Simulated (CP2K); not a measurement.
# BPH5F (SMILES [BH3-][PH2+]F) at revPBE-D3(0)/TZVP-MOLOPT-SCAN-GTH (core potential, ngrids 5, three body dispersion yes)

Aim: the energy change on altering one bond length of BPH5F at revPBE-D3(0)/TZVP-MOLOPT-SCAN-GTH (core potential, ngrids 5, three body dispersion yes), from 2 runs. 

The results are computed with CP2K 2026.2.

1 further run of the same task is left out (it didn't finish).

### Step 1. Starting point

The species is BPH5F (8 atoms), meant as a singlet with charge 0. SMILES: `[BH3-][PH2+]F`. The coordinates come from a GFN2-xTB relaxation.

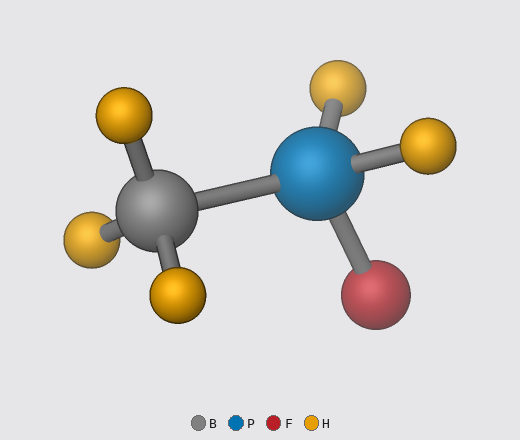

Viewed from a chosen angle; boron grey, phosphorus blue, fluorine red, hydrogen amber.

### Step 2. The charge distribution at revPBE-D3(0)/TZVP-MOLOPT-SCAN-GTH (core potential, ngrids 5, three body dispersion yes)

Input file molecule.xyz:

```xyz
8

B     -0.525110     0.874630    -0.448000
P      0.288000    -0.609520     0.411990
F      1.529250    -1.194390    -0.442790
H     -0.897030     0.447050    -1.494090
H      0.345720     1.680310    -0.536530
H     -1.410660     1.211300     0.267460
H      0.983450    -0.558610     1.620810
H     -0.313620    -1.850770     0.621140
```

Input file molecule.inp:

```
&GLOBAL
   PROJECT_NAME molecule
   RUN_TYPE ENERGY_FORCE
   PRINT_LEVEL MEDIUM
&END
&FORCE_EVAL
   METHOD QUICKSTEP
   &DFT
      BASIS_SET_FILE_NAME BASIS_MOLOPT_UZH
      POTENTIAL_FILE_NAME POTENTIAL_UZH
      # Quickstep
      &QS
         METHOD GAPW
         EPS_DEFAULT 1.0E-10
      &END
      &MGRID
         CUTOFF 280
         REL_CUTOFF 40
         NGRIDS 5
      &END
      &POISSON
         PERIODIC NONE
         POISSON_SOLVER WAVELET
      &END
      &SCF
         SCF_GUESS ATOMIC
         EPS_SCF 1.0E-07
         MAX_SCF 100
         ADDED_MOS 10
         &DIAGONALIZATION
            ALGORITHM STANDARD
         &END
         &MIXING
            METHOD DIRECT_P_MIXING
            ALPHA 0.4
         &END
      &END
      &XC
         &XC_FUNCTIONAL
            &PBE
               PARAMETRIZATION REVPBE
            &END
         &END
         &VDW_POTENTIAL
            POTENTIAL_TYPE PAIR_POTENTIAL
            &PAIR_POTENTIAL
               TYPE DFTD3
               PARAMETER_FILE_NAME dftd3.dat
               REFERENCE_FUNCTIONAL revPBE
               R_CUTOFF 15
               CALCULATE_C9_TERM T
            &END
         &END
      &END
      &LOCALIZE
         METHOD CRAZY
         OPERATOR BERRY
         EPS_LOCALIZATION 1.0E-5
         # extra output
         &PRINT
            &WANNIER_CENTERS
               IONS+CENTERS T
               FILENAME =centres.xyz
            &END
            &WANNIER_SPREADS
               FILENAME =spreads.txt
            &END
         &END
      &END
      &PRINT
         &MOMENTS
            PERIODIC F
            REFERENCE COM
            MAX_MOMENT 2
         &END
         &MO ON
            ENERGIES T
            OCCUPATION_NUMBERS T
            NDIGITS 6
            &EACH
               QS_SCF 0
            &END
            ADD_LAST NUMERIC
         &END
         &LOWDIN ON
         &END
         &HIRSHFELD OFF
         &END
      &END
   &END
   &SUBSYS
      &CELL
         ABC 10.5 10.5 10.5
         PERIODIC NONE
      &END
      &TOPOLOGY
         COORD_FILE_NAME molecule.xyz
         COORD_FILE_FORMAT XYZ
         &CENTER_COORDINATES
         &END
      &END
      &KIND B
         BASIS_SET TZVP-MOLOPT-SCAN-GTH-q3
         POTENTIAL GTH-PBE-q3
      &END
      &KIND P
         BASIS_SET TZVP-MOLOPT-SCAN-GTH-q5
         POTENTIAL GTH-PBE-q5
      &END
      &KIND F
         BASIS_SET TZVP-MOLOPT-SCAN-GTH-q7
         POTENTIAL GTH-PBE-q7
      &END
      &KIND H
         BASIS_SET TZVP-MOLOPT-SCAN-GTH-q1
         POTENTIAL GTH-PBE-q1
      &END
   &END
   &PRINT
      &FORCES ON
      &END
   &END
&END
```

On the command line:

```bash
OMP_NUM_THREADS=1 cp2k.psmp -i molecule.inp > molecule.out 2>&1
```

Output:

```text
CP2K| version string:                                       CP2K version 2026.2
[...]
 GLOBAL| Method name                                                        CP2K
[...]
 GLOBAL| Run type                                                   ENERGY_FORCE
[...]
 DFT| Spin restricted Kohn-Sham (RKS) calculation                            RKS
 DFT| Multiplicity                                                             1
[...]
 DFT| Charge                                                                   0
[...]
 FUNCTIONAL| PBE:
[...]
 QS| Method:                                                                GAPW
[...]
 QS| Density cutoff [a.u.]:                                                140.0
[...]
 QS| Relative density cutoff [a.u.]:                                        20.0
[...]
                             - Atoms:                                          8
[...]
                             - Spherical basis functions:                     81
[...]
 Number of electrons:                                                         20
[...]
     1 P_Mix/Diag. 0.40E+00    1.1     1.09114647       -36.3192945608 -3.63E+01
[...]
    15 DIIS/Diag.  0.75E-07    0.8     0.00000002       -36.6660818888 -1.14E-13
  *** SCF run converged in    15 steps ***
[...]
  Overlap energy of the core charge distribution:               0.00000550559062
  Self energy of the core charge distribution:                -93.83522627644240
  Core Hamiltonian energy:                                     26.33296185250995
  Hartree energy:                                              32.88226430659269
  Exchange-correlation energy:                                 -8.16455934835404
  Dispersion energy:                                           -0.00481524779478
[...]
                     Mulliken Population Analysis
 #  Atom  Element  Kind  Atomic population                           Net charge
       1     B        1          3.189834                             -0.189834
       2     P        2          4.337046                              0.662954
       3     F        3          7.319193                             -0.319193
       4     H        4          1.030712                             -0.030712
       5     H        4          1.030698                             -0.030698
       6     H        4          1.038791                             -0.038791
       7     H        4          1.026842                             -0.026842
       8     H        4          1.026884                             -0.026884
 # Total charge                             20.000000                 -0.000000
[...]
  Dipole moment [Debye]
    X=  0.2238673E+00 Y= -0.2079898E+01 Z=  0.2392423E+01  Total=      3.1780152
  Quadrupole moment [Debye*Angstrom]
[...]
 ENERGY| Total FORCE_EVAL ( QS ) energy [hartree]            -36.666081888783523
 FORCES| Atomic forces [hartree/bohr]
 FORCES|   Atom     x               y               z               |f|
 FORCES|      1  3.11617992E-03 -7.90784591E-03  6.08026526E-03   1.04505612E-02
 FORCES|      2  1.67264815E-02 -7.71575691E-04 -2.03535549E-02   2.63559805E-02
 FORCES|      3 -1.19888558E-03  3.25596304E-03 -2.64962455E-03   4.36567660E-03
 FORCES|      4 -2.96913015E-03 -6.31967812E-03 -7.01618456E-03   9.89853075E-03
 FORCES|      5  8.40366130E-03  5.01630818E-03  1.73097541E-03   9.93887050E-03
 FORCES|      6 -9.05925656E-03  2.71235038E-03  8.29722899E-03   1.25805796E-02
 FORCES|      7 -7.42604224E-04  8.78010129E-03  1.21148434E-02   1.49803561E-02
 FORCES|      8 -1.42482433E-02 -4.74088868E-03  1.79720011E-03   1.51234384E-02
 FORCES| Sum     2.82029699E-05  2.47344816E-05  1.14916394E-06
 FORCES| Total atomic force                                       3.75302900E-05
[...]
```

It also wrote centres.xyz:

```text
18
 Particles+Wannier centers. Iteration:1_0
  B         4.6655950000        6.2098600000        4.7386400000
  P         5.4787050000        4.7257100000        5.5986300000
  F         6.7199550000        4.1408400000        4.7438500000
  H         4.2936750000        5.7822800000        3.6925500000
  H         5.5364250000        7.0155400000        4.6501100000
  H         3.7800450000        6.5465300000        5.4541000000
  H         6.1741550000        4.7766200000        6.8074500000
  H         4.8770850000        3.4844600000        5.8077800000
  X        -4.5336723561        4.7898217230       -4.0147721290
  X        -5.1680019871       -3.7440705240        4.7099446121
  X         5.1138503464       -5.1518917637       -5.2359710994
  X        -4.1183093973        4.3026835887        4.9713800920
  X         4.0408578420       -4.0996064949       -5.2031635754
  X        -3.6001106456        4.3265334821        4.8003885904
  X        -3.7577144364        3.9058787139        4.8670316384
  X         5.0123208959        3.8366830511       -4.7520125706
  X        -3.8886176337        4.1435766393        4.5012332008
  X         4.4225891570       -4.6573510391        3.9968246018
```

It also wrote spreads.txt:

```text
10
1_0
     1      2.89122833      2.75467129
     2      3.44928050      3.25322236
     3      3.70318259      3.48124908
     4      1.71045031      1.66134848
     5      3.51360961      3.31372442
     6      1.50295809      1.46447076
     7      1.50066646      1.46243631
     8      2.87580064      2.73966450
     9      1.49811836      1.45887244
    10      3.46898445      3.27020076
 Total    26.1142793246   24.8598604042
```

Run time: 15 s. Hardware: 1 thread of Arm Neoverse V2, shared host; peak memory 0.64 GiB.

Atomic charges (e):

```
atom  Mulliken  Löwdin
  B1    -0.190  -0.181
  P2    +0.663  +0.933
  F3    -0.319  -0.192
  H4    -0.031  -0.095
  H5    -0.031  -0.095
  H6    -0.039  -0.095
  H7    -0.027  -0.138
  H8    -0.027  -0.138
```

### Step 3. The distorted shape, same level

Input file molecule.xyz:

```xyz
8

B     -0.612170     0.794083    -0.439149
P      0.200940    -0.690067     0.420841
F      1.442190    -1.274937    -0.433939
H     -0.984090     0.366503    -1.485239
H      0.345720     1.680310    -0.536530
H     -1.497720     1.130753     0.276311
H      0.896390    -0.639157     1.629661
H     -0.400680    -1.931317     0.629991
```

Input file mol.inp:

```
&FORCE_EVAL
  METHOD QS
  &DFT
    BASIS_SET_FILE_NAME BASIS_MOLOPT_UZH
    POTENTIAL_FILE_NAME POTENTIAL_UZH
    ! Quickstep
    &QS
      METHOD GAPW
      EPS_DEFAULT 1.0E-10
    &END QS
    &MGRID
      CUTOFF 280
      REL_CUTOFF 40
      NGRIDS 5
    &END MGRID
    &POISSON
      PERIODIC NONE
      POISSON_SOLVER WAVELET
    &END POISSON
    &SCF
      SCF_GUESS ATOMIC
      EPS_SCF 1.0E-07
      MAX_SCF 100
      ADDED_MOS 10
      &DIAGONALIZATION
        ALGORITHM STANDARD
      &END DIAGONALIZATION
      &MIXING
        METHOD DIRECT_P_MIXING
        ALPHA 0.4
      &END MIXING
    &END SCF
    &XC
      &XC_FUNCTIONAL
        &PBE
          PARAMETRIZATION REVPBE
        &END PBE
      &END XC_FUNCTIONAL
      &VDW_POTENTIAL
        POTENTIAL_TYPE PAIR_POTENTIAL
        &PAIR_POTENTIAL
          TYPE DFTD3
          PARAMETER_FILE_NAME dftd3.dat
          REFERENCE_FUNCTIONAL revPBE
          R_CUTOFF 15
          CALCULATE_C9_TERM T
        &END PAIR_POTENTIAL
      &END VDW_POTENTIAL
    &END XC
    &LOCALIZE
      METHOD CRAZY
      OPERATOR BERRY
      EPS_LOCALIZATION 1.0E-5
      ! extra output
      &PRINT
        &WANNIER_CENTERS
          IONS+CENTERS T
          FILENAME =centres.xyz
        &END WANNIER_CENTERS
        &WANNIER_SPREADS
          FILENAME =spreads.txt
        &END WANNIER_SPREADS
      &END PRINT
    &END LOCALIZE
    &PRINT
      &MOMENTS
        PERIODIC F
        REFERENCE COM
        MAX_MOMENT 2
      &END MOMENTS
      &MO ON
        ENERGIES T
        OCCUPATION_NUMBERS T
        NDIGITS 6
        &EACH
          QS_SCF 0
        &END EACH
        ADD_LAST NUMERIC
      &END MO
      &LOWDIN ON
      &END LOWDIN
      &HIRSHFELD OFF
      &END HIRSHFELD
    &END PRINT
  &END DFT
  &SUBSYS
    &CELL
      ABC 10.6 10.6 10.6
      PERIODIC NONE
    &END CELL
    &TOPOLOGY
      COORD_FILE_NAME molecule.xyz
      COORD_FILE_FORMAT XYZ
      &CENTER_COORDINATES
      &END CENTER_COORDINATES
    &END TOPOLOGY
    &KIND B
      BASIS_SET TZVP-MOLOPT-SCAN-GTH-q3
      POTENTIAL GTH-PBE-q3
    &END KIND
    &KIND P
      BASIS_SET TZVP-MOLOPT-SCAN-GTH-q5
      POTENTIAL GTH-PBE-q5
    &END KIND
    &KIND F
      BASIS_SET TZVP-MOLOPT-SCAN-GTH-q7
      POTENTIAL GTH-PBE-q7
    &END KIND
    &KIND H
      BASIS_SET TZVP-MOLOPT-SCAN-GTH-q1
      POTENTIAL GTH-PBE-q1
    &END KIND
  &END SUBSYS
  ! extra output
  &PRINT
    &FORCES ON
    &END FORCES
  &END PRINT
&END FORCE_EVAL
&GLOBAL
  PROJECT_NAME mol
  RUN_TYPE ENERGY_FORCE
  PRINT_LEVEL MEDIUM
&END GLOBAL
```

On the command line:

```bash
OMP_NUM_THREADS=1 cp2k.psmp -i mol.inp > mol.out 2>&1
```

Output (excerpt; [...] marks lines left out):

```text
CP2K| version string:                                       CP2K version 2026.2
[...]
 GLOBAL| Method name                                                        CP2K
[...]
 GLOBAL| Run type                                                   ENERGY_FORCE
[...]
 DFT| Spin restricted Kohn-Sham (RKS) calculation                            RKS
 DFT| Multiplicity                                                             1
[...]
 DFT| Charge                                                                   0
[...]
 FUNCTIONAL| PBE:
[...]
 QS| Method:                                                                GAPW
[...]
 QS| Density cutoff [a.u.]:                                                140.0
[...]
 QS| Relative density cutoff [a.u.]:                                        20.0
[...]
                             - Atoms:                                          8
[...]
                             - Spherical basis functions:                     81
[...]
 Number of electrons:                                                         20
[...]
     1 P_Mix/Diag. 0.40E+00    1.1     1.06419281       -36.3149825635 -3.63E+01
[...]
    15 DIIS/Diag.  0.39E-07    0.9     0.00000002       -36.6632289897 -4.97E-14
  *** SCF run converged in    15 steps ***
[...]
  Overlap energy of the core charge distribution:               0.00000386638684
  Self energy of the core charge distribution:                -93.83522627644240
  Core Hamiltonian energy:                                     26.25577190936193
  Hartree energy:                                              32.93312660738346
  Exchange-correlation energy:                                 -8.13797812450746
  Dispersion energy:                                           -0.00499132885826
[...]
                     Mulliken Population Analysis
 #  Atom  Element  Kind  Atomic population                           Net charge
       1     B        1          3.207284                             -0.207284
       2     P        2          4.331524                              0.668476
       3     F        3          7.318274                             -0.318274
       4     H        4          1.028232                             -0.028232
[...]
  Dipole moment [Debye]
    X=  0.1452367E+00 Y= -0.2158220E+01 Z=  0.2398541E+01  Total=      3.2298618
  Quadrupole moment [Debye*Angstrom]
[...]
 ENERGY| Total FORCE_EVAL ( QS ) energy [hartree]            -36.663228989671609
[...]
```

It also wrote centres.xyz:

```text
18
 Particles+Wannier centers. Iteration:1_0
  B         4.7155950000        6.2195865000        4.7886400000
  P         5.5287050000        4.7354365000        5.6486300000
  F         6.7699550000        4.1505665000        4.7938500000
  H         4.3436750000        5.7920065000        3.7425500000
  H         5.6734850000        7.1058135000        4.6912590000
  H         3.8300450000        6.5562565000        5.5041000000
  H         6.2241550000        4.7863465000        6.8574500000
  H         4.9270850000        3.4941865000        5.8577800000
  X        -4.5843399987        4.7994051605       -4.0650137067
  X        -5.1654145002       -3.7920368357        4.7584785349
  X         5.1637497947       -5.2399620363       -5.2870538720
  X        -4.1686501376        4.3123658343        5.0213456875
  X         4.0916203810       -4.1872684184       -5.2538796892
  X        -3.6505563380        4.3365782073        4.8501314723
  X        -3.8074847018        3.9158616151        4.9175298845
  X         5.0619795116        3.8472782737       -4.8027979028
  X        -3.9388249776        4.1527539452        4.5514432860
  X         4.4737034688       -4.7453687018        4.0461098783
```

It also wrote spreads.txt:

```text
10
1_0
     1      2.89101481      2.75696120
     2      3.77901617      3.54781561
     3      3.69746565      3.48011656
     4      1.71171659      1.66344378
     5      3.49212984      3.29821728
     6      1.50337022      1.46557159
     7      1.50094280      1.46341163
     8      2.88107818      2.74688326
     9      1.49880618      1.46024862
    10      3.45086076      3.25781350
 Total    26.4064011998   25.1404830281
```

It took 15 s on 1 thread of Arm Neoverse V2, shared host; peak memory 0.64 GiB.

Atomic charges (e):

```
atom  Mulliken  Löwdin
  B1    -0.207  -0.214
  P2    +0.668  +0.923
  F3    -0.318  -0.191
  H4    -0.028  -0.101
  H5    -0.026  -0.040
  H6    -0.036  -0.101
  H7    -0.026  -0.137
  H8    -0.027  -0.138
```

### Step 4. Results

Level: revPBE-D3(0)/TZVP-MOLOPT-SCAN-GTH (core potential, ngrids 5, three body dispersion yes).

| quantity | value |
| --- | --- |
| first shape: total energy | -36.66608 Eh |
| first shape: dipole moment | 3.18 D |
| first shape: HOMO energy | -7.67 eV |
| first shape: LUMO energy | -2.17 eV |
| first shape: HOMO–LUMO gap | 5.51 eV |
| first shape: dispersion energy | -12.64 kJ/mol |
| first shape: largest force on an atom | 1.355 eV/Å |
| distorted shape: total energy | -36.66323 Eh |
| distorted shape: dipole moment | 3.23 D |
| distorted shape: HOMO energy | -7.48 eV |
| distorted shape: LUMO energy | -2.19 eV |
| distorted shape: HOMO–LUMO gap | 5.28 eV |
| distorted shape: dispersion energy | -13.10 kJ/mol |
| distorted shape: largest force on an atom | 1.755 eV/Å |
| energy change with the B1–H5 bond stretched from 1.190 to 1.309 Å | 0.078 eV |

In words: With the B1–H5 bond stretched from 1.190 to 1.309 Å the energy rises by 0.08 eV (1.8 kcal/mol). The first shape isn't relaxed at this level, so the change isn't measured from a minimum. The largest force (first shape) is 1.36 eV/Å: the shape isn't a stationary point for this species at this level.
